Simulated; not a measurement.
## Atomic calculation, with input and output: He⁺

- system: the helium ion He⁺ in the configuration 2s1 (high spin).
- method: scalar-relativistic Kohn-Sham, exchange-only r2SCAN, spin-polarised, spherical densities, finite nucleus (the in-house radial solver)

**Input**
```
Z 2
configuration 2s1
relativity scalar-relativistic
functional r2scan,
spin polarised
nucleus finite rms 1.6755 fm
c 137.035999084
```

Energies in input and log are in hartree, lengths in bohr (the nuclear radius in fm).

Hardware: 1 CPU thread, shared host.

Launched within a batch (the task file carries these settings):
```bash
python <driver script> task.json out
```

**Log**
```
2s      1   1.0000          -0.41029340
Etot -0.5086001062278724
Ekin 0.5086523712385622
Encl -1.0086764871423601
Eh 0.15357208159991623
Exc -0.16214807192399067
err 5.303567210801904e-07
it 31
```

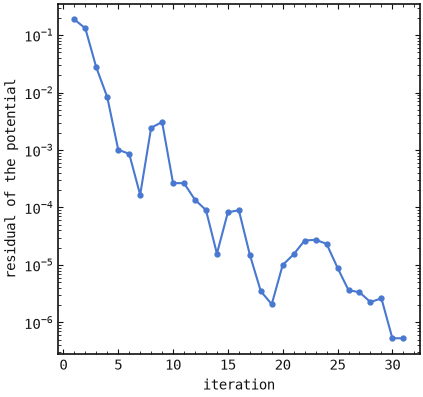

*Convergence: residual of the potential against the iteration.*

The residual falls unevenly and jumps up by a factor of two or more 3 times on the way down. It goes from 0.19 to 5.3×10⁻⁷ in 31 steps.

**Orbitals**

| orbital | occupation | energy (eV) | ⟨r⟩ (bohr) | outer maximum (bohr) |
| --- | --- | --- | --- | --- |
| 2s up | 1 | −11.165 | 2.936 | 2.58 |

**Slater integrals of the outer shells (hartree)**

```csv
integral,value
"F0(2s,2s)",0.3071
```

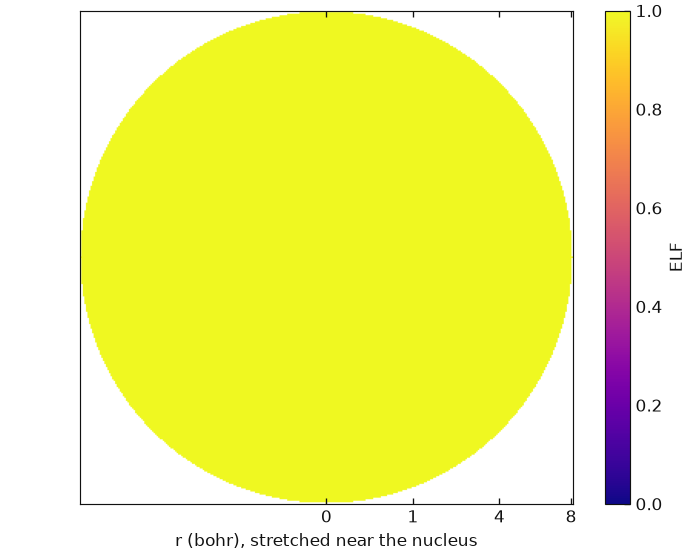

*The electron localisation function as a disc about the nucleus, with the radius drawn as r to the power 0.5.*

No minimum of the ELF parts shells within the disc.

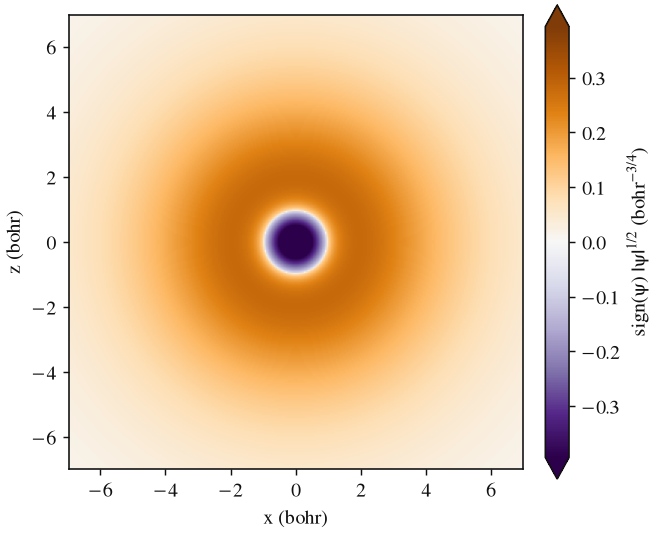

*The 2s orbital of up spin. The radial function comes from the spherical calculation and is multiplied by a real spherical harmonic; the overall sign is chosen so that the largest lobe of P(r) is positive; at the scalar-relativistic level it is the large component. In the xz plane through the nucleus, the colour gives the signed square root of ψ.*

It has no angular node and 1 radial node, at r = 0.972 bohr. The outermost maximum of P² lies at 2.58 bohr, ⟨r⟩ = 2.94 bohr, 90 % of the charge lies within 4.44 bohr, and the eigenvalue is −11.2 eV, with 1 electron in the shell for this spin.

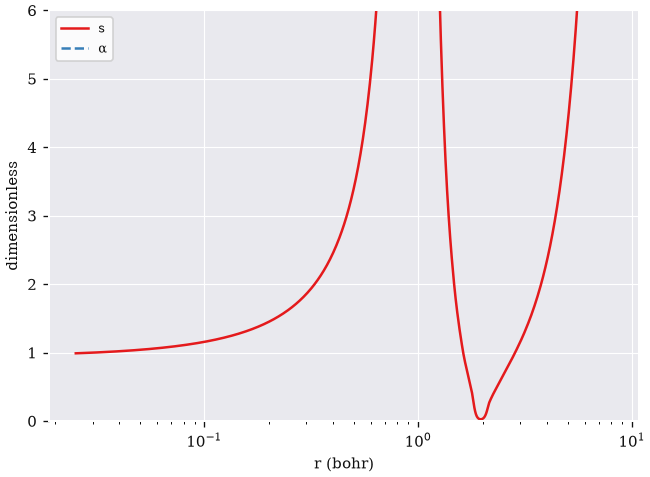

*The reduced density gradient s and the kinetic indicator α = (τ − τW)/τunif, the ingredients of GGAs and meta-GGAs.*

s starts near 0.99 at the inner end and grows in the tail, to 28.0 at 8.1 bohr (off the top of the plot). α shows no peak between shells.

**Summary**

| quantity | value |
| --- | --- |
| outcome | converged |
| total energy | −0.508600 hartree |
| kinetic energy | 0.508652 hartree |
| electron–nucleus energy | −1.008676 hartree |
| Hartree energy | 0.153572 hartree |
| exchange–correlation energy | −0.162148 hartree |
| radius at density 0.001 e/bohr³ | 3.94 bohr |
| SCF iterations | 31 |

Cost: the run behind this took 0.08 s of wall time on one thread (processor not recorded).
